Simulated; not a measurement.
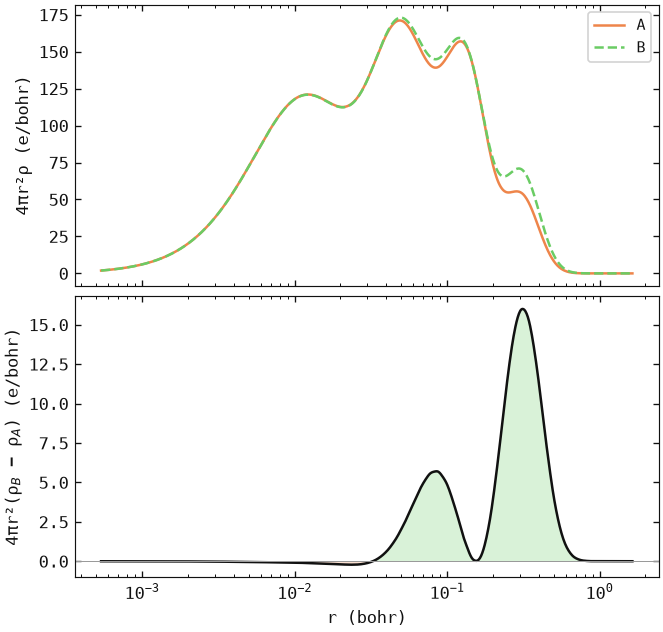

Two charge states of neptunium were computed: Np⁵⁰⁺ in [Kr] 4d7 (high spin); Np⁵⁴⁺ in [Kr] 4d3 (high spin). The calculation used the in-house radial solver at this level: non-relativistic Kohn-Sham, PBE, spin-polarised, spherical densities, point nucleus.

The plot shows both radial densities and the radial density of run B less that of run A; on the logarithmic r axis, areas aren't charges.

### Which run is A and which is B? Where does the charge move?

A is Np⁵⁴⁺ in [Kr] 4d3 (high spin); B is Np⁵⁰⁺ in [Kr] 4d7 (high spin). B holds 4.0 electrons more than A where the difference is positive (most at r = 0.31 bohr) and hardly less anywhere, a net change of +4. The energy of B less that of A is −12.07 keV.

Time and hardware: of two timed runs behind this, the shorter took 0.2 s of wall time and the longer 4.4 s, on one thread (processor not recorded).
